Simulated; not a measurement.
# From PBEsol to G0W0: SiSO (1T monolayer (Janus))

Aim: the quasiparticle gap of SiSO (1T monolayer (Janus)), starting from PBEsol.

Calculated with an electronic-structure code; PBEsol, then G0W0 on it, plane waves, PAW.

## 1. The starting structure

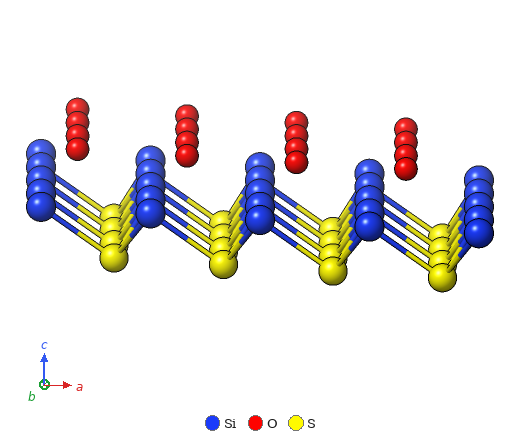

The cell as given, nearly edge on (silicon blue, oxygen red, sulfur yellow). 4×4×1 cells are drawn. Bonds to atoms that aren't drawn are left out. Some periodic images of atoms are drawn too.

The cell holds 3 atoms: 1 Si, 1 O and 1 S. Cell: a = 2.834 Å, b = 2.834 Å, c = 31.800 Å, α = 90.0°, β = 90.0°, γ = 120.0°. Vacuum lies along c.

The start is a generated structure, not a measured one. The Coulomb interaction is cut off across the vacuum.

## 2. Relaxing the structure

A relaxation at this level of theory: leftover forces would pass straight into the levels.

This step: DFT, PBEsol, plane waves, PAW; PAW set soft_1.

The input, input.yaml:

```yaml
crystal:
  lattice:
    - [2.83383294, 0.0, 0.0]
    - [-1.41691647, 2.4541713161, 0.0]
    - [0.0, 0.0, 31.8]
  atoms:
    - { symbol: Si, position: [0.0, 0.0, 0.5] }
    - { symbol: O, position: [0.3333333333, 0.6666666667, 0.5362105059] }
    - { symbol: S, position: [0.6666666667, 0.3333333333, 0.4637894941] }
  periodic: [true, true, false]
kpoints:
  mp_grid: { grid: [9, 9, 1] }
hamiltonian:
  xc: pbesol
  pseudopotentials: { kind: paw, paw: { folder: soft_1 }, xc_functional: pbe }
scf:
  occupations: { method: fermi_dirac, width: 0.02 }
relax:
  f_tol: 0.01
  max_steps: 100
  cell: {}
```

Launch:

```sh
$ dft run input.yaml --threads 4 --pin off --max-ram 17510MiB --backend cpu --events-out ev --progress --plain --runs-dir out
```

Numbers of over 12 decimals in the logs are rounded to 6 here.

The program printed:

```text
Engine: dft, aarch64-unknown-linux-gnu
Pseudopotentials: kind: paw
Pseudopotential: Si, paw, valence charge 4, recommended cutoff 420 eV (normal), soft_1/Si.paw
Pseudopotential: O, paw, valence charge 6, recommended cutoff 420 eV (normal), soft_1/O.paw
Pseudopotential: S, paw, valence charge 6, recommended cutoff 420 eV (normal), soft_1/S.paw
Functional definition: PBEsol
  exchange = pbesol_x
  correlation = pbesol_c
Crystal: 3 atoms, lattice volume = 221.160 Å³
Basis set: ecut = 420 eV, 4367 PW (Γ), exchange–correlation on 40×40×432 points (8 copies of the dense FFT grid, shifted against one another)
Bands: 12, of which v1, the nominal top of the filled ones, is band 8 counted from 1 (7 counted from 0)
Symmetry: 6 space group operations
Space group: P3m1 (ITA 156), of the structure as read, at distance tolerance 6.0e-5 Å
k-points: 12 of 81 (time reversal used)
Non-local potential: Si, projectors of the file, l = 0: 2, l = 1: 2, l = 2: 1
Non-local potential: O, projectors of the file, l = 0: 2, l = 1: 2, l = 2: 1
Non-local potential: S, projectors of the file, l = 0: 2, l = 1: 2, l = 2: 1
PAW form: soft (Blöchl's): semilocal exchange-correlation on the pseudo side does not see the compensation charge
PAW frozen core: Si, regenerated for the run's functional, and the local potential with it (the file was generated under x = pbe(κ = 0.804, μ = 0.219515), c = pbe(β = 0.066725))
PAW frozen core: O, regenerated for the run's functional, and the local potential with it (the file was generated under x = pbe(κ = 0.804, μ = 0.219515), c = pbe(β = 0.066725))
PAW frozen core: S, regenerated for the run's functional, and the local potential with it (the file was generated under x = pbe(κ = 0.804, μ = 0.219515), c = pbe(β = 0.066725))
PAW one-centre angular grid: Si, 110 points (default); XC on 64 Gauss nodes
PAW one-centre angular grid: O, 110 points (default); XC on 64 Gauss nodes
PAW one-centre angular grid: S, 110 points (default); XC on 64 Gauss nodes
Initial density: superposition of atomic densities (neutral atoms: chi_scale 0, normalization atom)
Initial wavefunctions: pseudopotential atomic-orbital guess
Functional: x = pbesol(κ = 0.804, μ = 0.123457), c = pbesol(β = 0.046)
SCF iter   1: F=—  HF=-2068.247649 eV  |F-HF|=—  |Δ(HF+E_count)|=         —  Δρ=4.54e-2  dr2=7.27e0  ethr=3.10e-3  ⟨swp⟩=19.1  Hψ=2393  notcnv=0
preconditioner: auto → none  [insulator: Δε(μ)=3.263 eV  Ē_g=14.505 eV  σ=0.020 eV  W_gap=1.00  n_scr=16 (ndim 8)  ℏωp=10.0 eV  f_vac=0.800  D(μ)=0.00/eV (n_scr^D=0)  ε∞_Penn≈1.5]
SCF iter   2: F=—  HF=-2074.050860 eV  |F-HF|=—  |Δ(HF+E_count)|=    5.80e0  Δρ=1.26e-1  dr2=2.34e2  ethr=3.10e-3  ⟨swp⟩=9.4  Hψ=832  notcnv=0  defer=8  recentre
preconditioner: auto → LDOS  [insulator: Δε(μ)=0.214 eV  Ē_g=10.519 eV  σ=0.020 eV  W_gap=0.99  n_scr=16 (ndim 8)  ℏωp=10.0 eV  f_vac=0.807  D(μ)=0.11/eV (n_scr^D=2)  ε∞_Penn≈1.9  β→1.0]
SCF iter   3: F=—  HF=-2067.637605 eV  |F-HF|=—  |Δ(HF+E_count)|=    6.41e0  Δρ=3.41e-2  dr2=4.47e0  ethr=3.10e-3  ⟨swp⟩=6.8  Hψ=747  notcnv=0
SCF iter   4: F=—  HF=-2067.042797 eV  |F-HF|=—  |Δ(HF+E_count)|=   5.95e-1  Δρ=1.91e-2  dr2=1.30e0  ethr=3.10e-3  ⟨swp⟩=4.7  Hψ=430  notcnv=0
SCF iter   5: F=—  HF=-2066.788386 eV  |F-HF|=—  |Δ(HF+E_count)|=   2.54e-1  Δρ=3.24e-3  dr2=3.58e-2  ethr=3.10e-3  ⟨swp⟩=5.1  Hψ=479  notcnv=0
SCF iter   6: F=—  HF=-2066.783666 eV  |F-HF|=—  |Δ(HF+E_count)|=   4.72e-3  Δρ=1.64e-3  dr2=9.46e-3  ethr=2.24e-4  ⟨swp⟩=5.5  Hψ=504  notcnv=0
SCF iter   7: F=—  HF=-2066.781646 eV  |F-HF|=—  |Δ(HF+E_count)|=   2.02e-3  Δρ=4.18e-4  dr2=6.19e-4  ethr=5.91e-5  ⟨swp⟩=3.6  Hψ=303  notcnv=0
SCF iter   8: F=—  HF=-2066.781604 eV  |F-HF|=—  |Δ(HF+E_count)|=   4.18e-5  Δρ=1.28e-4  dr2=2.34e-4  ethr=3.87e-6  ⟨swp⟩=4.5  Hψ=363  notcnv=0
SCF iter   9: F=—  HF=-2066.781593 eV  |F-HF|=—  |Δ(HF+E_count)|=   1.09e-5  Δρ=7.49e-5  dr2=1.41e-4  ethr=1.46e-6  ⟨swp⟩=1.7  Hψ=206  notcnv=0
SCF iter  10: F=—  HF=-2066.781576 eV  |F-HF|=—  |Δ(HF+E_count)|=   1.73e-5  Δρ=5.01e-5  dr2=2.46e-5  ethr=8.84e-7  ⟨swp⟩=4.4  Hψ=333  notcnv=0
SCF iter  11: F=—  HF=-2066.781613 eV  |F-HF|=—  |Δ(HF+E_count)|=   3.74e-5  Δρ=1.01e-5  dr2=4.63e-7  ethr=1.54e-7  ⟨swp⟩=2.7  Hψ=239  notcnv=0
SCF iter  12: F=-2066.781613 eV  HF=-2066.781613 eV  |F-HF|=1.29e-9  |Δ(HF+E_count)|=   1.65e-7  Δρ=3.28e-6  dr2=2.39e-8  ethr=6.25e-10  ⟨swp⟩=9.5  Hψ=900  notcnv=0
SCF 1 converged in 12 iterations: F = -2066.781613 eV  dr2 = 2.39e-8
  greatest PAW one-centre occupation: 0.871 electrons in one spin orbital (limit 2), on the S atom at site 2 (counted from 0), in its partial waves of l = 0
relax step   1: F+E_penalty+E_count = -2066.78161344 eV  Δ(F+E_penalty+E_count) = +0.000e0 eV  max|allowed force component| = 1.081e1 eV/Å  Δτ_max = 0.0000 Å  P = +20.165 N/m  Ω = 221.160 Å³  fix = [c, alpha, beta]  reactions: c +0.000 N/m  (12 SCF iters, dr2 threshold 1.00e-7 eV, accepted)
[... from here on, the SCF cycles and remarks between the steps are left out ...]
relax step   2: F+E_penalty+E_count = -2068.38080767 eV  Δ(F+E_penalty+E_count) = -1.599e0 eV  max|allowed force component| = 1.369e0 eV/Å  Δτ_max = 0.1421 Å  P = +0.693 N/m  Ω = 243.247 Å³  energy of the carried Pulay correction = -4.978e-3 eV  fix = [c, alpha, beta]  reactions: c +0.000 N/m  (9 SCF iters, dr2 threshold 3.00e-7 eV, accepted)
relax step   3: F+E_penalty+E_count = -2068.40701020 eV  Δ(F+E_penalty+E_count) = -2.620e-2 eV  max|allowed force component| = 2.861e-1 eV/Å  Δτ_max = 0.0208 Å  P = +0.067 N/m  Ω = 244.038 Å³  energy of the carried Pulay correction = -5.147e-3 eV  fix = [c, alpha, beta]  reactions: c +0.000 N/m  (7 SCF iters, dr2 threshold 3.00e-7 eV, accepted)
relax step   4: F+E_penalty+E_count = -2068.40825001 eV  Δ(F+E_penalty+E_count) = -1.240e-3 eV  max|allowed force component| = 3.495e-2 eV/Å  Δτ_max = 0.0074 Å  P = +0.017 N/m  Ω = 244.332 Å³  energy of the carried Pulay correction = -5.210e-3 eV  fix = [c, alpha, beta]  reactions: c +0.000 N/m  (7 SCF iters, dr2 threshold 3.00e-7 eV, accepted)
relax step   5: F+E_penalty+E_count = -2068.40832247 eV  Δ(F+E_penalty+E_count) = -7.246e-5 eV  max|allowed force component| = 4.409e-3 eV/Å  Δτ_max = 0.0019 Å  P = +0.017 N/m  Ω = 244.207 Å³  energy of the carried Pulay correction = -5.183e-3 eV  fix = [c, alpha, beta]  reactions: c +0.000 N/m  (5 SCF iters, dr2 threshold 7.63e-8 eV, accepted)
relax step   6: F+E_penalty+E_count = -2068.41734227 eV  Δ(F+E_penalty+E_count) = -9.020e-3 eV  max|allowed force component| = 6.644e-3 eV/Å  Δτ_max = 0.0000 Å  P = +0.239 N/m  Ω = 244.207 Å³  fix = [c, alpha, beta]  reactions: c +0.000 N/m  stress off target by 2.39e-1 N/m on what of the cell is left free  SCF on the basis re-selected at this cell (its energy is not comparable with the rows above)  (8 SCF iters)
relax step   7: F+E_penalty+E_count = -2068.41739081 eV  Δ(F+E_penalty+E_count) = -4.853e-5 eV  max|allowed force component| = 7.834e-3 eV/Å  Δτ_max = 0.0011 Å  P = +0.080 N/m  Ω = 244.650 Å³  energy of the carried Pulay correction = -8.555e-5 eV  fix = [c, alpha, beta]  reactions: c +0.000 N/m  (5 SCF iters, dr2 threshold 9.43e-8 eV, accepted)
relax step   8: F+E_penalty+E_count = -2068.41737088 eV  Δ(F+E_penalty+E_count) = +1.993e-5 eV  max|allowed force component| = 4.657e-4 eV/Å  Δτ_max = 0.0001 Å  P = +0.003 N/m  Ω = 244.827 Å³  energy of the carried Pulay correction = -1.200e-4 eV  fix = [c, alpha, beta]  reactions: c +0.000 N/m  (6 SCF iters, dr2 threshold 1.05e-8 eV, accepted)
relax step   9: F+E_penalty+E_count = -2068.41749886 eV  Δ(F+E_penalty+E_count) = -1.280e-4 eV  max|allowed force component| = 4.293e-4 eV/Å  Δτ_max = 0.0000 Å  P = +0.004 N/m  Ω = 244.827 Å³  fix = [c, alpha, beta]  reactions: c +0.000 N/m  stress off target by 4.44e-3 N/m on what of the cell is left free  SCF on the basis re-selected at this cell (its energy is not comparable with the rows above)  (7 SCF iters)
basis re-selected at this cell: Δ(F+E_penalty+E_count) = -1.280e-4 eV, ΔP = +0.001 N/m vs the last step (what re-selecting the basis moved, of the pressure what is left beyond the Pulay correction that the steps carried, after the strain that the cell walked since its last selection, with what the two solves' SCF thresholds leave and, on support functions, any second-order correction that the steps lacked; it is no m [...]
SCF converged after 7 iterations
Free energy (F): -2068.417499 eV
Harris-Foulkes:  -2068.417499 eV  (|F-HF|=3.53e-8)
Internal energy: -2068.417499 eV  (E = F + TS)
E sigma→0 (E₀):  -2068.417499 eV
Fermi energy:    -4.785869 eV
--- Per-component energies (eV) ---
  E_band       = -215.162782
  E_kinetic    = 322.814466
  E_local      = -20576.103269  (includes V_loc(G=0)·N_el)
  E_nonlocal   = 107.317465
  E_hartree    = 10104.776901
  E_xc         = -217.153601
  E_vxc        = -224.579869  (∫ρ·V_xc dr)
  E_paw        = -1246.583557  (= ΣΔE_a)
  E_vpaw       = -54.166258  (= ΣTr[D̂ρ^β])
  E_aug_tail   = 0.000801  (compensation charges beyond the density's cutoff)
  E_ewald      = 9436.384497
  E_core_change = 0.128798  (= ΣΔE_core)
  E_smearing   = -0.000000  (= −TS)
  E_closure    = 0.000000  (closes the sum)
  Σ components = -2068.417499   (vs F -2068.417499, Δ=0.00e0)
--- Forces (eV/Å), atoms counted from 1 ---
  atom   1  Si     0.00000000    -0.00000000    -0.00042963
  atom   2  O      0.00000000     0.00000000     0.00013894
  atom   3  S      0.00000000    -0.00000000     0.00028962
  max |Σ_I F_I| component: 1.07e-6 eV/Å
--- 2D stress c σ (N/m, compression-positive) ---
        0.004439      -0.000000      -0.000000
       -0.000000       0.004439      -0.000000
       -0.000000      -0.000000       0.000000
  P = ½ c Tr σ = 0.0044 N/m
--- Relaxed structure (7 steps of the walk, 7 accepted, 2 SCFs on fresh bases) ---
  F+E_penalty+E_count = -2068.41749886 eV   max|allowed force component| = 4.293e-4 eV/Å   (the final SCF, on the basis selected at the relaxed cell)
  cell:  # Å, volume = 244.8272 Å³
    - [2.981611, 0.0, 0]
    - [-1.490805, 2.582151, 0]
    - [0, 0, 31.8]
  atoms:
    - { symbol: Si, position: [0, 0, 0.505301] }
    - { symbol: O, position: [0.333333, 0.666667, 0.532544] }
    - { symbol: S, position: [0.666667, 0.333333, 0.462155] }
```

The job ended after 12 s (4 threads of Arm Neoverse V1, shared host; peak memory 0.43 GiB).

Step by step:

```tsv
step	energy less that of the first step (eV)	largest force component (eV/Å)	volume (Å³)
1	0.0000	10.8075	221.16
2	-1.5992	1.3690	243.25
3	-1.6254	0.2861	244.04
4	-1.6266	0.0350	244.33
5	-1.6267	0.0044	244.21
6*	-1.6357	0.0066	244.21
7	-1.6358	0.0078	244.65
8	-1.6358	0.0005	244.83
9*	-1.6359	0.0004	244.83
```

Relaxation steps marked * repeat the geometry before them on a plane-wave basis chosen anew for their cell, so energy and pressure can jump there.

The run keeps the 6 symmetry operations that it works with, so distortions that break them were not tested.

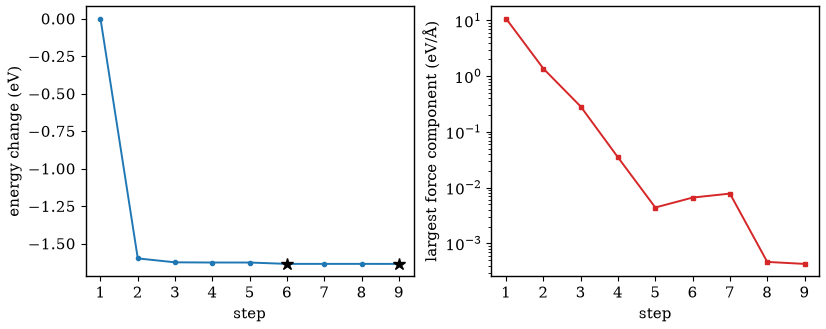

Energy and largest force along the relaxation. Stars mark steps on a basis chosen anew.

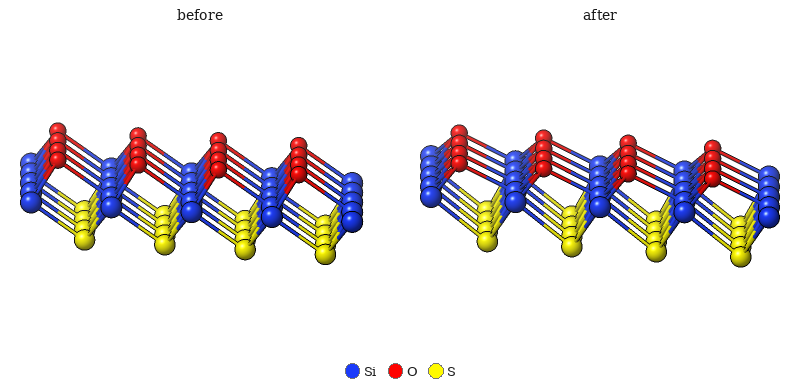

The structure before and after the relaxation, drawn at the same scale.

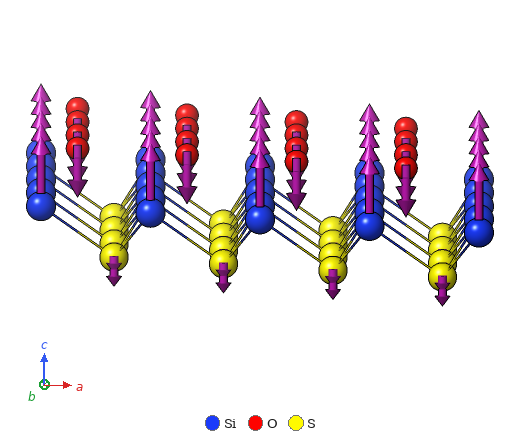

Displacements in the relaxation, exaggerated, measured against the changing cell; the longest in the cell stands for 0.17 Å. Bonds to atoms that aren't drawn are left out. 4×4×1 cells are drawn. Some periodic images of atoms are drawn too.

```tsv
cell as run	before	after	change
a (Å)	2.834	2.982	+5.2 %
b (Å)	2.834	2.982	+5.2 %
```

The atoms that moved most (Å, along periodic axes as changes of fractional coordinates times the final cell, across vacuum about the mean position):

```tsv
atom	dx	dy	dz	length
Si1	0.000	0.000	0.169	0.169
O2	0.000	0.000	-0.117	0.117
S3	0.000	0.000	-0.052	0.052
```

The relaxed structure:

```
Si O S
1.0
     2.98161    0.00000    0.00000
    -1.49081    2.58215    0.00000
     0.00000    0.00000   31.80000
Si O S
1 1 1
Direct
  0.00000 0.00000 0.50530
  0.33333 0.66667 0.53254
  0.66667 0.33333 0.46216
```

## 3. The PBEsol band structure

Levels along a band path, at the cheap level, show where the edges lie and whether the meshes to come will hold them.

The cell differs from the one that the last finished run ended in (c 31.800 → 27.700 Å).

The input, input.yaml:

```yaml
crystal:
  lattice:
    - [2.9816107688, 0.0, 0.0]
    - [-1.4908053844, 2.58215067, 0.0]
    - [0.0, 0.0, 27.7]
  atoms:
    - { symbol: Si, position: [0.0, 0.0, 0.509127614] }
    - { symbol: O, position: [0.3333333333, 0.6666666667, 0.540403649] }
    - { symbol: S, position: [0.6666666667, 0.3333333333, 0.459596351] }
  periodic: [true, true, false]
kpoints:
  mp_grid: { grid: [9, 9, 1] }
  band_path:
    path:
      - [0, 0, 0]
      - [0.5, 0, 0]
      - [0.3333333333333, 0.3333333333333, 0]
      - [0, 0, 0]
    npoints: 10
hamiltonian:
  xc: pbesol
  pseudopotentials: { kind: paw, paw: { folder: soft_1 }, xc_functional: pbe }
scf:
  occupations: { method: fermi_dirac, width: 0.02 }
  n_extra_bands: 5
output:
  eigenvalues: true
  forces: true
  stress: true
  write_density: true
  write_potential: true
  elf: true
  volumetric_format: npy
```

The program printed:

```text
[...]
Crystal: 3 atoms, lattice volume = 213.261 Å³
Basis set: ecut = 420 eV, 4077 PW (Γ), exchange–correlation on 40×40×384 points (8 copies of the dense FFT grid, shifted against one another)
Bands: 13, of which v1, the nominal top of the filled ones, is band 8 counted from 1 (7 counted from 0)
Symmetry: 6 space group operations
[...]
k-points: 12 of 81 (time reversal used)
[...]
SCF iter   1: F=—  HF=-2069.653359 eV  |F-HF|=—  |Δ(HF+E_count)|=         —  Δρ=4.44e-2  dr2=4.36e0  ethr=3.10e-3  ⟨swp⟩=17.0  Hψ=2257  notcnv=0
[...]
SCF iter   9: F=-2068.417494 eV  HF=-2068.417494 eV  |F-HF|=6.58e-9  |Δ(HF+E_count)|=   1.81e-7  Δρ=3.47e-6  dr2=1.11e-8  ethr=6.25e-10  ⟨swp⟩=27.4  Hψ=2097  notcnv=0
SCF 1 converged in 9 iterations: F = -2068.417494 eV  dr2 = 1.11e-8
[...]
NSCF: frozen V_eff on 31 k-points
WARN: The output density's exchange-correlation potential varies sharply where the density is thin. Do not read a vacuum level from v_tot or v_xc, or from such a field of the output density. On a cell that repeats whose density bears no net charge and no dipole along the vacuum's axis use v_es (v_loc + v_h of the components); under efield.dipole_correction with no amplitude use v_es + v_field, which holds any externa [...]
SCF converged after 9 iterations
Free energy (F): -2068.417494 eV
[...]
Internal energy: -2068.417494 eV  (E = F + TS)
E sigma→0 (E₀):  -2068.417494 eV
Fermi energy:    -4.785922 eV
[...]
--- Forces (eV/Å), atoms counted from 1 ---
  atom   1  Si     0.00000000    -0.00000000    -0.00043223
  atom   2  O      0.00000000     0.00000000     0.00009136
  atom   3  S      0.00000000    -0.00000000     0.00027295
  max |Σ_I F_I| component: 6.79e-5 eV/Å
--- 2D stress c σ (N/m, compression-positive) ---
        0.004395       0.000000       0.000000
        0.000000       0.004395       0.000000
        0.000000       0.000000       0.000000
  P = ½ c Tr σ = 0.0044 N/m
--- Band table (eV; the first three rows and the last of 12) ---
  k-point 0: bands = [... 4 lower, -10.1612, -8.4532, -5.3861, -5.3861, -4.1996, -0.5494 (-0.5549°), -0.0189, 0.4363, ... 1 higher]
  k-point 1: bands = [... 4 lower, -10.3199, -8.2665, -6.6796, -5.6530, -3.5941, -0.3507 (-0.3539°), 0.0023 (0.0001°), 0.3354, ... 1 higher]
  k-point 2: bands = [... 4 lower, -10.6899, -8.9220, -8.0048, -6.2149, -2.6246, -0.9863 (-0.9863°), 0.2166 (0.2160°), 1.0501, ... 1 higher]
  k-point 11: bands = [... 4 lower, -12.1940, -11.5200, -8.4983, -7.7120, -2.0045, 0.0858, 1.5504, 2.3872, ... 1 higher]
  ° read free of the cell's end (the report's vacuum.weakly_bound_levels)
```

The job ended after 3.8 s (4 threads; peak memory 0.42 GiB; 13 s of CPU time).

In the SCF lines HF is the Harris–Foulkes energy and dr2 the Hartree energy of the density residual, in eV; the loop may stop once dr2 is under the threshold and the program's other checks hold. Hψ counts applications of the Hamiltonian.

Numbers from this step:

```yaml
filled_bands: 8
gap: 1.186 eV
valence_top_at: Γ
conduction_bottom_at: Γ
least_direct_gap: 1.186 eV
cell_height: 27.70 Å
thickness_between_outer_atoms: 2.238 Å
ionisation_potential_top_face: 5.589 eV
electron_affinity_top_face: 4.402 eV
```

The gap is direct, at Γ.

Electronic bands along the path, in eV, zero at the top of the highest nominally filled band; v1 is the highest filled band, c1 the lowest empty one:

```tsv
point	v4	v3	v2	v1	c1	c2	c3	c4
Γ	-4.78	-3.07	0.00	0.00	1.19	4.84	5.37	5.82
M	-5.94	-4.26	-2.70	-1.68	1.35	5.02	5.45	7.59
K	-6.81	-6.13	-3.11	-2.33	3.38	5.47	6.94	7.77
Γ	-4.78	-3.07	0.00	0.00	1.19	4.84	5.37	5.82
```

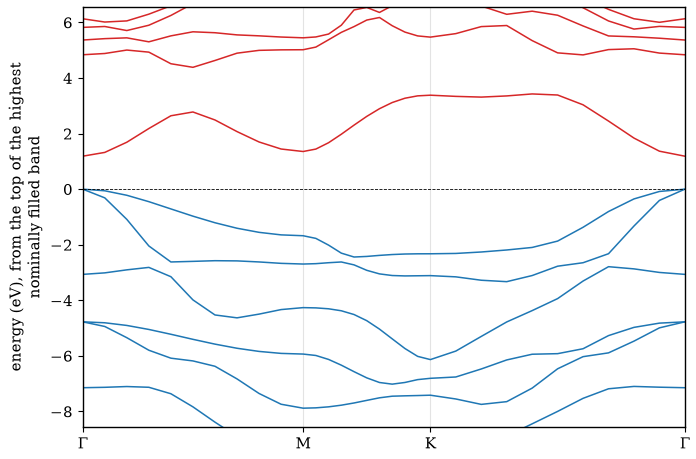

Electronic bands along the path; lines of filled and empty bands in two colours.

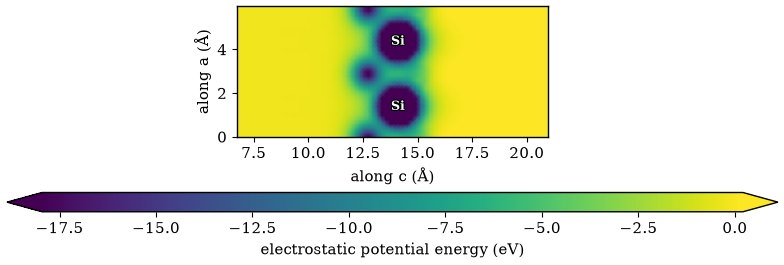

Electrostatic potential energy in the ca plane at fractional y = 0.000, with atoms of Si within 0.2 Å of it. With pseudopotentials it is smooth inside the atoms' cores, unlike the true potential. The map starts off the cell's origin, so that atoms lie inside it. The far vacuum is left out of the map.

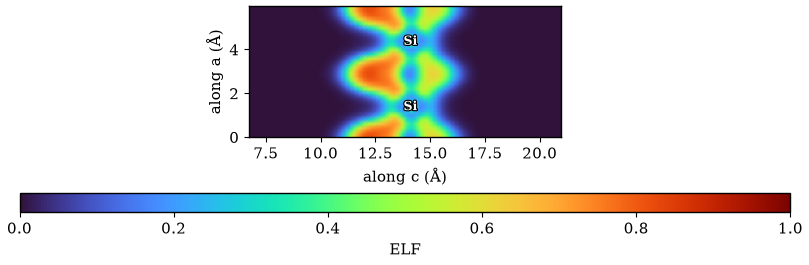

ELF in the ca plane at fractional y = 0.000, with atoms of Si within 0.2 Å of it. It is the smooth field of the valence electrons, not physical close to the nuclei. The map starts off the cell's origin, so that atoms lie inside it. The far vacuum is left out of the map.

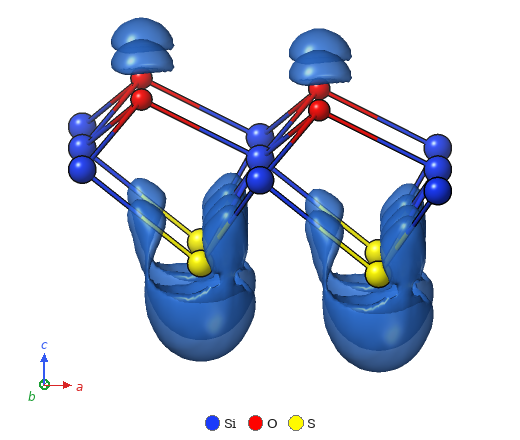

Surface of ELF = 0.85. 2×2×1 cells are drawn.

(Part 1 of 2 ends here.)

[Paths, hosts, dates, memory and timing lines, banners, echoed tables and standing remarks are left out of the program output.]

[Logs are printed without paths, hosts, clocks, repeated set-up lines and the standing remarks that a program may print on its own settings, such as how far it seeks lower states.]

[Runs of the session that timed out or met a known fault of the program may be left out.]

[Cells called generated may have been cut or substituted from an entry of the Crystallography Open Database or the Materials Project.]

[Hosts, paths, dates, database ids (printed as entryN), source tags and the programs' standing remarks are cut or masked in the printed files.]
